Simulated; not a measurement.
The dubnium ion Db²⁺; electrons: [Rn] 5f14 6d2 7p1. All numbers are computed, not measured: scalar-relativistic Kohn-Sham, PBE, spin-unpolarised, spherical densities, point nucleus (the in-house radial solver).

Wanted: the electron density ρ(r) on a logarithmic scale.

The density falls from 7.2×10⁶ electrons/bohr³ at the inner end (r = 0.00048 bohr) to 0.001 at r = 4.52 bohr, a common measure of the size of an atom or ion. The highest occupied orbital, 7p (⟨r⟩ = 3.65 bohr, −13.7 eV), is also the most diffuse and sets the fall-off far out: over the last part drawn ln ρ falls by 1.7 per bohr, against 2√(−2ε) = 2.0 for the pure exponential. The steps in the slope mark the shells; the radial density has its minima at 0.014, 0.061, 0.17 and 0.46 bohr.

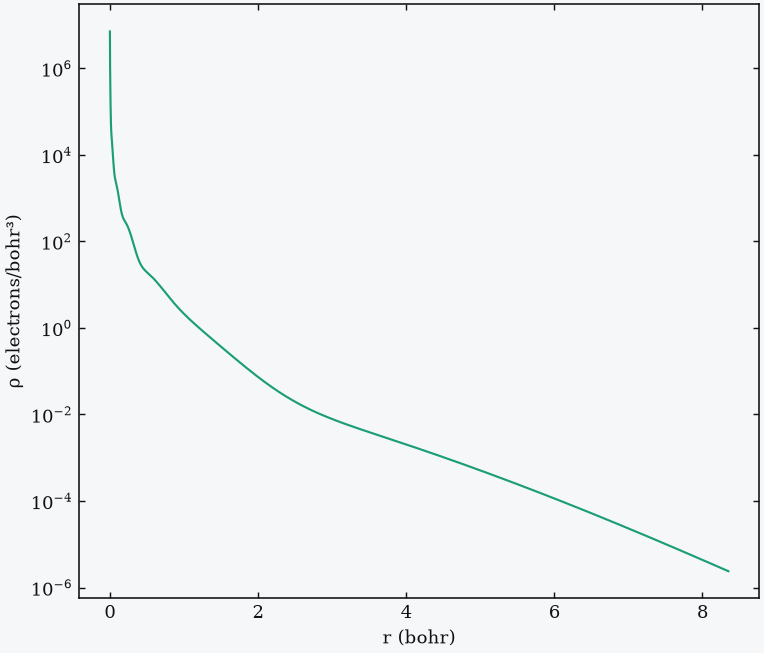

Timing: the run behind this took 0.19 s of wall time on one thread (processor not recorded).
